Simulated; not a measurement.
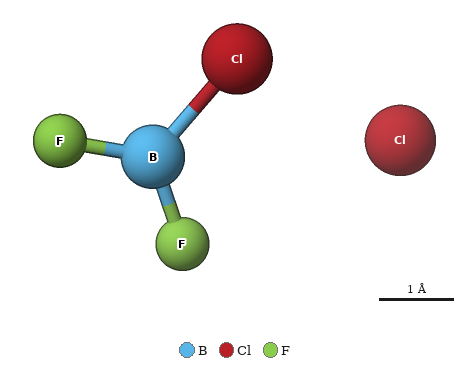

The starting structure (ball-and-stick view, seen at a tilt). Bond lengths as drawn: B–Cl 1.76 Å and B–F 1.30 to 1.31 Å.

# Molecular dynamics of BCl₂F₂ (part 1 of 3)

The run: molecular dynamics of BCl₂F₂, multiplicity 2. Method and program: UKS PBE0-D4/def2-SVP.

It belongs to a series of runs on one base structure; here: dynamics from the highest image of the converged band.

**The input**
```yaml
crystal:
  periodic: [false, false, false]
  atoms:
    - { symbol: B, position_ang: [-0.106974, -0.013153, 0.279294] }
    - { symbol: Cl, position_ang: [-1.160365, -0.240456, 1.6674] }
    - { symbol: F, position_ang: [1.187972, -0.050572, 0.416456] }
    - { symbol: F, position_ang: [-0.641391, 0.186128, -0.896627] }
    - { symbol: Cl, position_ang: [0.720758, 0.118051, 3.773475] }
magnetization:
  spin_polarized: true
  initial_magnetization: 1
basis:
  gaussian: { orbitals: def2-SVP }
hamiltonian:
  xc: pbe0
  dispersion: d4
md:
  timestep: 0.5
  n_steps: 200
  ensemble: nve
  temperature: 100.0
  initial_velocities: maxwell_boltzmann
  seed: 3058
```

Launch command:
```bash
dft run input.yaml --threads 2 --pin off --max-ram 3072MiB --backend cpu --events-out ev --progress --plain --runs-dir out
```

**Log**
```
Engine: dft, x86_64-unknown-linux-gnu
Functional definition: PBE0
  parameter a = 0.25
  parameter kappa = 0.804
  parameter beta = 0.06672455060314922
  exchange = (1 - a)*pbe_x(kappa = kappa, mu = beta*pi^2/3) + a*exact_x
  correlation = pbe_c(beta = beta)
787 factors; integrals over basis functions are off by at most 3.2e-4 eV
mean field evaluation 1: about -31128.9011 eV, gradient 2.4e1 eV
mean field evaluation 2: about -31127.2425 eV, gradient 3.5e1 eV
mean field evaluation 4: about -31131.1766 eV, gradient 9.6e-1 eV
mean field evaluation 8: about -31131.2501 eV, gradient 4.0e-2 eV
mean field evaluation 16: about -31131.2501 eV, gradient 2.4e-3 eV
mean field evaluation 32: about -31131.2445 eV, gradient 8.4e-1 eV
mean field -31131.25014507 eV, -1144.0523413122 hartree, gradient 1.1e-5 eV, S^2 0.752226; 4 other end points of the search recorded, 0 dependent functions left out
the calculation of the forces begins
reference -31131.25016527 eV, -1144.0523420543 hartree; 29, 28 occupied and 49, 50 virtual orbitals, 787 factors
md step     0: t =     0.00 fs  T =   100.0 K  F+E_penalty+E_count = -31131.34537533 eV  E_kin = 0.038778 eV  conserved = -31131.30659733 eV  (97 SCF iters)
these checks for a lower state are left out or cut short: starts, cluster_reference, orbital_swaps, neighbouring_geometries, increment
787 factors; integrals over basis functions are off by at most 3.2e-4 eV
mean field -31131.25000194 eV, -1144.0523360523 hartree, gradient 2.1e-5 eV, S^2 0.752226; 0 other end points of the search recorded, 0 dependent functions left out
the calculation of the forces begins
reference -31131.25002214 eV, -1144.0523367946 hartree; 29, 28 occupied and 49, 50 virtual orbitals, 787 factors
md step     1: t =     0.50 fs  T =    99.6 K  F+E_penalty+E_count = -31131.34520385 eV  E_kin = 0.038608 eV  conserved = -31131.30659624 eV  (46 SCF iters)
[... from here on the SCF iterations and repeated set-up lines of each step are left out, up to the last step ...]
md step     2: t =     1.00 fs  T =    98.2 K  F+E_penalty+E_count = -31131.34468569 eV  E_kin = 0.038092 eV  conserved = -31131.30659401 eV  (46 SCF iters)
md step     3: t =     1.50 fs  T =    96.1 K  F+E_penalty+E_count = -31131.34385479 eV  E_kin = 0.037264 eV  conserved = -31131.30659082 eV  (46 SCF iters)
md step     4: t =     2.00 fs  T =    93.3 K  F+E_penalty+E_count = -31131.34276052 eV  E_kin = 0.036174 eV  conserved = -31131.30658692 eV  (46 SCF iters)
md step     5: t =     2.50 fs  T =    90.0 K  F+E_penalty+E_count = -31131.34146381 eV  E_kin = 0.034881 eV  conserved = -31131.30658258 eV  (45 SCF iters)
md step     6: t =     3.00 fs  T =    86.3 K  F+E_penalty+E_count = -31131.34003285 eV  E_kin = 0.033455 eV  conserved = -31131.30657808 eV  (47 SCF iters)
md step     7: t =     3.50 fs  T =    82.4 K  F+E_penalty+E_count = -31131.33853863 eV  E_kin = 0.031965 eV  conserved = -31131.30657369 eV  (47 SCF iters)
md step     8: t =     4.00 fs  T =    78.6 K  F+E_penalty+E_count = -31131.33705059 eV  E_kin = 0.030481 eV  conserved = -31131.30656966 eV  (46 SCF iters)
md step     9: t =     4.50 fs  T =    75.0 K  F+E_penalty+E_count = -31131.33563267 eV  E_kin = 0.029066 eV  conserved = -31131.30656620 eV  (46 SCF iters)
md step    10: t =     5.00 fs  T =    71.6 K  F+E_penalty+E_count = -31131.33433995 eV  E_kin = 0.027776 eV  conserved = -31131.30656347 eV  (46 SCF iters)
md step    11: t =     5.50 fs  T =    68.7 K  F+E_penalty+E_count = -31131.33321595 eV  E_kin = 0.026654 eV  conserved = -31131.30656158 eV  (47 SCF iters)
md step    12: t =     6.00 fs  T =    66.4 K  F+E_penalty+E_count = -31131.33229082 eV  E_kin = 0.025730 eV  conserved = -31131.30656060 eV  (46 SCF iters)
md step    13: t =     6.50 fs  T =    64.5 K  F+E_penalty+E_count = -31131.33158028 eV  E_kin = 0.025020 eV  conserved = -31131.30656050 eV  (46 SCF iters)
md step    14: t =     7.00 fs  T =    63.2 K  F+E_penalty+E_count = -31131.33108567 eV  E_kin = 0.024524 eV  conserved = -31131.30656130 eV  (45 SCF iters)
md step    15: t =     7.50 fs  T =    62.5 K  F+E_penalty+E_count = -31131.33079436 eV  E_kin = 0.024231 eV  conserved = -31131.30656287 eV  (46 SCF iters)
md step    16: t =     8.00 fs  T =    62.2 K  F+E_penalty+E_count = -31131.33068144 eV  E_kin = 0.024116 eV  conserved = -31131.30656509 eV  (46 SCF iters)
md step    17: t =     8.50 fs  T =    62.3 K  F+E_penalty+E_count = -31131.33071165 eV  E_kin = 0.024144 eV  conserved = -31131.30656768 eV  (46 SCF iters)
md step    18: t =     9.00 fs  T =    62.6 K  F+E_penalty+E_count = -31131.33084243 eV  E_kin = 0.024272 eV  conserved = -31131.30657066 eV  (45 SCF iters)
md step    19: t =     9.50 fs  T =    63.1 K  F+E_penalty+E_count = -31131.33102643 eV  E_kin = 0.024453 eV  conserved = -31131.30657372 eV  (46 SCF iters)
md step    20: t =    10.00 fs  T =    63.5 K  F+E_penalty+E_count = -31131.33121517 eV  E_kin = 0.024639 eV  conserved = -31131.30657665 eV  (46 SCF iters)
md step    21: t =    10.50 fs  T =    63.9 K  F+E_penalty+E_count = -31131.33136237 eV  E_kin = 0.024783 eV  conserved = -31131.30657925 eV  (49 SCF iters)
md step    22: t =    11.00 fs  T =    64.1 K  F+E_penalty+E_count = -31131.33142712 eV  E_kin = 0.024846 eV  conserved = -31131.30658134 eV  (48 SCF iters)
md step    23: t =    11.50 fs  T =    63.9 K  F+E_penalty+E_count = -31131.33137691 eV  E_kin = 0.024794 eV  conserved = -31131.30658276 eV  (46 SCF iters)
md step    24: t =    12.00 fs  T =    63.5 K  F+E_penalty+E_count = -31131.33118997 eV  E_kin = 0.024607 eV  conserved = -31131.30658339 eV  (45 SCF iters)
md step    25: t =    12.50 fs  T =    62.6 K  F+E_penalty+E_count = -31131.33085705 eV  E_kin = 0.024274 eV  conserved = -31131.30658319 eV  (46 SCF iters)
md step    26: t =    13.00 fs  T =    61.4 K  F+E_penalty+E_count = -31131.33038230 eV  E_kin = 0.023800 eV  conserved = -31131.30658215 eV  (49 SCF iters)
md step    27: t =    13.50 fs  T =    59.8 K  F+E_penalty+E_count = -31131.32978316 eV  E_kin = 0.023203 eV  conserved = -31131.30658034 eV  (45 SCF iters)
md step    28: t =    14.00 fs  T =    58.1 K  F+E_penalty+E_count = -31131.32908936 eV  E_kin = 0.022511 eV  conserved = -31131.30657789 eV  (46 SCF iters)
md step    29: t =    14.50 fs  T =    56.1 K  F+E_penalty+E_count = -31131.32834079 eV  E_kin = 0.021766 eV  conserved = -31131.30657497 eV  (49 SCF iters)
md step    30: t =    15.00 fs  T =    54.2 K  F+E_penalty+E_count = -31131.32758455 eV  E_kin = 0.021013 eV  conserved = -31131.30657182 eV  (45 SCF iters)
md step    31: t =    15.50 fs  T =    52.4 K  F+E_penalty+E_count = -31131.32687131 eV  E_kin = 0.020303 eV  conserved = -31131.30656869 eV  (50 SCF iters)
md step    32: t =    16.00 fs  T =    50.8 K  F+E_penalty+E_count = -31131.32625126 eV  E_kin = 0.019685 eV  conserved = -31131.30656586 eV  (48 SCF iters)
md step    33: t =    16.50 fs  T =    49.5 K  F+E_penalty+E_count = -31131.32576982 eV  E_kin = 0.019206 eV  conserved = -31131.30656356 eV  (50 SCF iters)
md step    34: t =    17.00 fs  T =    48.7 K  F+E_penalty+E_count = -31131.32546389 eV  E_kin = 0.018902 eV  conserved = -31131.30656199 eV  (49 SCF iters)
md step    35: t =    17.50 fs  T =    48.5 K  F+E_penalty+E_count = -31131.32535848 eV  E_kin = 0.018797 eV  conserved = -31131.30656131 eV  (45 SCF iters)
md step    36: t =    18.00 fs  T =    48.7 K  F+E_penalty+E_count = -31131.32546448 eV  E_kin = 0.018903 eV  conserved = -31131.30656159 eV  (49 SCF iters)
md step    37: t =    18.50 fs  T =    49.6 K  F+E_penalty+E_count = -31131.32577755 eV  E_kin = 0.019215 eV  conserved = -31131.30656281 eV  (42 SCF iters)
md step    38: t =    19.00 fs  T =    50.8 K  F+E_penalty+E_count = -31131.32627847 eV  E_kin = 0.019714 eV  conserved = -31131.30656486 eV  (47 SCF iters)
md step    39: t =    19.50 fs  T =    52.5 K  F+E_penalty+E_count = -31131.32693469 eV  E_kin = 0.020367 eV  conserved = -31131.30656758 eV  (46 SCF iters)
md step    40: t =    20.00 fs  T =    54.5 K  F+E_penalty+E_count = -31131.32770316 eV  E_kin = 0.021132 eV  conserved = -31131.30657073 eV  (96 SCF iters)
md step    41: t =    20.50 fs  T =    56.6 K  F+E_penalty+E_count = -31131.32853401 eV  E_kin = 0.021960 eV  conserved = -31131.30657404 eV  (46 SCF iters)
md step    42: t =    21.00 fs  T =    58.8 K  F+E_penalty+E_count = -31131.32937476 eV  E_kin = 0.022798 eV  conserved = -31131.30657724 eV  (46 SCF iters)
md step    43: t =    21.50 fs  T =    60.8 K  F+E_penalty+E_count = -31131.33017465 eV  E_kin = 0.023595 eV  conserved = -31131.30658008 eV  (46 SCF iters)
md step    44: t =    22.00 fs  T =    62.7 K  F+E_penalty+E_count = -31131.33088856 eV  E_kin = 0.024306 eV  conserved = -31131.30658236 eV  (46 SCF iters)
md step    45: t =    22.50 fs  T =    64.2 K  F+E_penalty+E_count = -31131.33148020 eV  E_kin = 0.024896 eV  conserved = -31131.30658394 eV  (48 SCF iters)
md step    46: t =    23.00 fs  T =    65.3 K  F+E_penalty+E_count = -31131.33192436 eV  E_kin = 0.025340 eV  conserved = -31131.30658476 eV  (48 SCF iters)
md step    47: t =    23.50 fs  T =    66.1 K  F+E_penalty+E_count = -31131.33220788 eV  E_kin = 0.025623 eV  conserved = -31131.30658483 eV  (49 SCF iters)
md step    48: t =    24.00 fs  T =    66.4 K  F+E_penalty+E_count = -31131.33232944 eV  E_kin = 0.025745 eV  conserved = -31131.30658424 eV  (46 SCF iters)
md step    49: t =    24.50 fs  T =    66.3 K  F+E_penalty+E_count = -31131.33229833 eV  E_kin = 0.025715 eV  conserved = -31131.30658312 eV  (45 SCF iters)
md step    50: t =    25.00 fs  T =    65.9 K  F+E_penalty+E_count = -31131.33213226 eV  E_kin = 0.025551 eV  conserved = -31131.30658164 eV  (46 SCF iters)
md step    51: t =    25.50 fs  T =    65.2 K  F+E_penalty+E_count = -31131.33185473 eV  E_kin = 0.025275 eV  conserved = -31131.30657999 eV  (46 SCF iters)
md step    52: t =    26.00 fs  T =    64.2 K  F+E_penalty+E_count = -31131.33149216 eV  E_kin = 0.024914 eV  conserved = -31131.30657845 eV  (46 SCF iters)
md step    53: t =    26.50 fs  T =    63.2 K  F+E_penalty+E_count = -31131.33107081 eV  E_kin = 0.024494 eV  conserved = -31131.30657695 eV  (46 SCF iters)
md step    54: t =    27.00 fs  T =    62.0 K  F+E_penalty+E_count = -31131.33061496 eV  E_kin = 0.024039 eV  conserved = -31131.30657571 eV  (46 SCF iters)
md step    55: t =    27.50 fs  T =    60.8 K  F+E_penalty+E_count = -31131.33014486 eV  E_kin = 0.023570 eV  conserved = -31131.30657479 eV  (46 SCF iters)
md step    56: t =    28.00 fs  T =    59.6 K  F+E_penalty+E_count = -31131.32967567 eV  E_kin = 0.023102 eV  conserved = -31131.30657413 eV  (51 SCF iters)
md step    57: t =    28.50 fs  T =    58.4 K  F+E_penalty+E_count = -31131.32921751 eV  E_kin = 0.022644 eV  conserved = -31131.30657388 eV  (50 SCF iters)
md step    58: t =    29.00 fs  T =    57.3 K  F+E_penalty+E_count = -31131.32877534 eV  E_kin = 0.022202 eV  conserved = -31131.30657383 eV  (49 SCF iters)
md step    59: t =    29.50 fs  T =    56.2 K  F+E_penalty+E_count = -31131.32835025 eV  E_kin = 0.021776 eV  conserved = -31131.30657394 eV  (48 SCF iters)
md step    60: t =    30.00 fs  T =    55.1 K  F+E_penalty+E_count = -31131.32794067 eV  E_kin = 0.021366 eV  conserved = -31131.30657432 eV  (49 SCF iters)
md step    61: t =    30.50 fs  T =    54.1 K  F+E_penalty+E_count = -31131.32754303 eV  E_kin = 0.020968 eV  conserved = -31131.30657454 eV  (48 SCF iters)
md step    62: t =    31.00 fs  T =    53.1 K  F+E_penalty+E_count = -31131.32715391 eV  E_kin = 0.020579 eV  conserved = -31131.30657456 eV  (49 SCF iters)
md step    63: t =    31.50 fs  T =    52.1 K  F+E_penalty+E_count = -31131.32677110 eV  E_kin = 0.020197 eV  conserved = -31131.30657459 eV  (49 SCF iters)
md step    64: t =    32.00 fs  T =    51.1 K  F+E_penalty+E_count = -31131.32639376 eV  E_kin = 0.019819 eV  conserved = -31131.30657448 eV  (49 SCF iters)
md step    65: t =    32.50 fs  T =    50.2 K  F+E_penalty+E_count = -31131.32602352 eV  E_kin = 0.019449 eV  conserved = -31131.30657421 eV  (48 SCF iters)
md step    66: t =    33.00 fs  T =    49.2 K  F+E_penalty+E_count = -31131.32566466 eV  E_kin = 0.019091 eV  conserved = -31131.30657377 eV  (46 SCF iters)
md step    67: t =    33.50 fs  T =    48.4 K  F+E_penalty+E_count = -31131.32532405 eV  E_kin = 0.018751 eV  conserved = -31131.30657319 eV  (46 SCF iters)
md step    68: t =    34.00 fs  T =    47.5 K  F+E_penalty+E_count = -31131.32501089 eV  E_kin = 0.018438 eV  conserved = -31131.30657250 eV  (45 SCF iters)
md step    69: t =    34.50 fs  T =    46.8 K  F+E_penalty+E_count = -31131.32473637 eV  E_kin = 0.018165 eV  conserved = -31131.30657173 eV  (46 SCF iters)
md step    70: t =    35.00 fs  T =    46.3 K  F+E_penalty+E_count = -31131.32451302 eV  E_kin = 0.017942 eV  conserved = -31131.30657092 eV  (46 SCF iters)
md step    71: t =    35.50 fs  T =    45.9 K  F+E_penalty+E_count = -31131.32435404 eV  E_kin = 0.017784 eV  conserved = -31131.30657012 eV  (47 SCF iters)
md step    72: t =    36.00 fs  T =    45.7 K  F+E_penalty+E_count = -31131.32427250 eV  E_kin = 0.017703 eV  conserved = -31131.30656938 eV  (47 SCF iters)
md step    73: t =    36.50 fs  T =    45.7 K  F+E_penalty+E_count = -31131.32428043 eV  E_kin = 0.017712 eV  conserved = -31131.30656877 eV  (47 SCF iters)
md step    74: t =    37.00 fs  T =    46.0 K  F+E_penalty+E_count = -31131.32438779 eV  E_kin = 0.017819 eV  conserved = -31131.30656835 eV  (46 SCF iters)
md step    75: t =    37.50 fs  T =    46.5 K  F+E_penalty+E_count = -31131.32460158 eV  E_kin = 0.018033 eV  conserved = -31131.30656832 eV  (46 SCF iters)
md step    76: t =    38.00 fs  T =    47.3 K  F+E_penalty+E_count = -31131.32492418 eV  E_kin = 0.018356 eV  conserved = -31131.30656848 eV  (47 SCF iters)
md step    77: t =    38.50 fs  T =    48.4 K  F+E_penalty+E_count = -31131.32535320 eV  E_kin = 0.018784 eV  conserved = -31131.30656900 eV  (46 SCF iters)
md step    78: t =    39.00 fs  T =    49.8 K  F+E_penalty+E_count = -31131.32588014 eV  E_kin = 0.019310 eV  conserved = -31131.30656993 eV  (46 SCF iters)
md step    79: t =    39.50 fs  T =    51.4 K  F+E_penalty+E_count = -31131.32649002 eV  E_kin = 0.019919 eV  conserved = -31131.30657126 eV  (47 SCF iters)
md step    80: t =    40.00 fs  T =    53.1 K  F+E_penalty+E_count = -31131.32716145 eV  E_kin = 0.020588 eV  conserved = -31131.30657295 eV  (46 SCF iters)
md step    81: t =    40.50 fs  T =    54.9 K  F+E_penalty+E_count = -31131.32786716 eV  E_kin = 0.021292 eV  conserved = -31131.30657495 eV  (94 SCF iters)
md step    82: t =    41.00 fs  T =    56.7 K  F+E_penalty+E_count = -31131.32857537 eV  E_kin = 0.021998 eV  conserved = -31131.30657717 eV  (49 SCF iters)
md step    83: t =    41.50 fs  T =    58.5 K  F+E_penalty+E_count = -31131.32925145 eV  E_kin = 0.022672 eV  conserved = -31131.30657936 eV  (49 SCF iters)
md step    84: t =    42.00 fs  T =    60.0 K  F+E_penalty+E_count = -31131.32986076 eV  E_kin = 0.023279 eV  conserved = -31131.30658139 eV  (50 SCF iters)
md step    85: t =    42.50 fs  T =    61.3 K  F+E_penalty+E_count = -31131.33037134 eV  E_kin = 0.023788 eV  conserved = -31131.30658306 eV  (46 SCF iters)
md step    86: t =    43.00 fs  T =    62.3 K  F+E_penalty+E_count = -31131.33075693 eV  E_kin = 0.024173 eV  conserved = -31131.30658420 eV  (80 SCF iters)
md step    87: t =    43.50 fs  T =    63.0 K  F+E_penalty+E_count = -31131.33099985 eV  E_kin = 0.024415 eV  conserved = -31131.30658466 eV  (85 SCF iters)
md step    88: t =    44.00 fs  T =    63.2 K  F+E_penalty+E_count = -31131.33109321 eV  E_kin = 0.024509 eV  conserved = -31131.30658435 eV  (49 SCF iters)
md step    89: t =    44.50 fs  T =    63.1 K  F+E_penalty+E_count = -31131.33104237 eV  E_kin = 0.024459 eV  conserved = -31131.30658325 eV  (48 SCF iters)
md step    90: t =    45.00 fs  T =    62.6 K  F+E_penalty+E_count = -31131.33086517 eV  E_kin = 0.024284 eV  conserved = -31131.30658143 eV  (49 SCF iters)
md step    91: t =    45.50 fs  T =    61.9 K  F+E_penalty+E_count = -31131.33059096 eV  E_kin = 0.024012 eV  conserved = -31131.30657901 eV  (49 SCF iters)
md step    92: t =    46.00 fs  T =    61.1 K  F+E_penalty+E_count = -31131.33025829 eV  E_kin = 0.023682 eV  conserved = -31131.30657622 eV  (48 SCF iters)
md step    93: t =    46.50 fs  T =    60.2 K  F+E_penalty+E_count = -31131.32991153 eV  E_kin = 0.023338 eV  conserved = -31131.30657332 eV  (50 SCF iters)
md step    94: t =    47.00 fs  T =    59.4 K  F+E_penalty+E_count = -31131.32959666 eV  E_kin = 0.023026 eV  conserved = -31131.30657061 eV  (48 SCF iters)
md step    95: t =    47.50 fs  T =    58.8 K  F+E_penalty+E_count = -31131.32935671 eV  E_kin = 0.022788 eV  conserved = -31131.30656836 eV  (47 SCF iters)
md step    96: t =    48.00 fs  T =    58.4 K  F+E_penalty+E_count = -31131.32922717 eV  E_kin = 0.022660 eV  conserved = -31131.30656676 eV  (46 SCF iters)
md step    97: t =    48.50 fs  T =    58.5 K  F+E_penalty+E_count = -31131.32923236 eV  E_kin = 0.022666 eV  conserved = -31131.30656612 eV  (47 SCF iters)
md step    98: t =    49.00 fs  T =    58.8 K  F+E_penalty+E_count = -31131.32938227 eV  E_kin = 0.022816 eV  conserved = -31131.30656647 eV  (47 SCF iters)
md step    99: t =    49.50 fs  T =    59.6 K  F+E_penalty+E_count = -31131.32967117 eV  E_kin = 0.023103 eV  conserved = -31131.30656780 eV  (47 SCF iters)
md step   100: t =    50.00 fs  T =    60.6 K  F+E_penalty+E_count = -31131.33007772 eV  E_kin = 0.023508 eV  conserved = -31131.30657003 eV  (47 SCF iters)
md step   101: t =    50.50 fs  T =    61.9 K  F+E_penalty+E_count = -31131.33056642 eV  E_kin = 0.023993 eV  conserved = -31131.30657295 eV  (47 SCF iters)
md step   102: t =    51.00 fs  T =    63.2 K  F+E_penalty+E_count = -31131.33109052 eV  E_kin = 0.024514 eV  conserved = -31131.30657633 eV  (47 SCF iters)
md step   103: t =    51.50 fs  T =    64.5 K  F+E_penalty+E_count = -31131.33159600 eV  E_kin = 0.025016 eV  conserved = -31131.30657988 eV  (47 SCF iters)
md step   104: t =    52.00 fs  T =    65.6 K  F+E_penalty+E_count = -31131.33202588 eV  E_kin = 0.025443 eV  conserved = -31131.30658318 eV  (46 SCF iters)
md step   105: t =    52.50 fs  T =    66.4 K  F+E_penalty+E_count = -31131.33232556 eV  E_kin = 0.025739 eV  conserved = -31131.30658618 eV  (49 SCF iters)
md step   106: t =    53.00 fs  T =    66.7 K  F+E_penalty+E_count = -31131.33244654 eV  E_kin = 0.025858 eV  conserved = -31131.30658849 eV  (49 SCF iters)
md step   107: t =    53.50 fs  T =    66.4 K  F+E_penalty+E_count = -31131.33235085 eV  E_kin = 0.025761 eV  conserved = -31131.30658997 eV  (49 SCF iters)
md step   108: t =    54.00 fs  T =    65.6 K  F+E_penalty+E_count = -31131.33201380 eV  E_kin = 0.025423 eV  conserved = -31131.30659048 eV  (50 SCF iters)
```

Time and hardware: the PBE0-D4/def2-SVP dynamics run behind this (5 atoms in its input) needed 7 min of wall time on 2 threads of Intel Xeon Platinum 8488C (Sapphire Rapids), with a peak memory of 0.26 GiB. The host was shared with other jobs. The program was a development build.
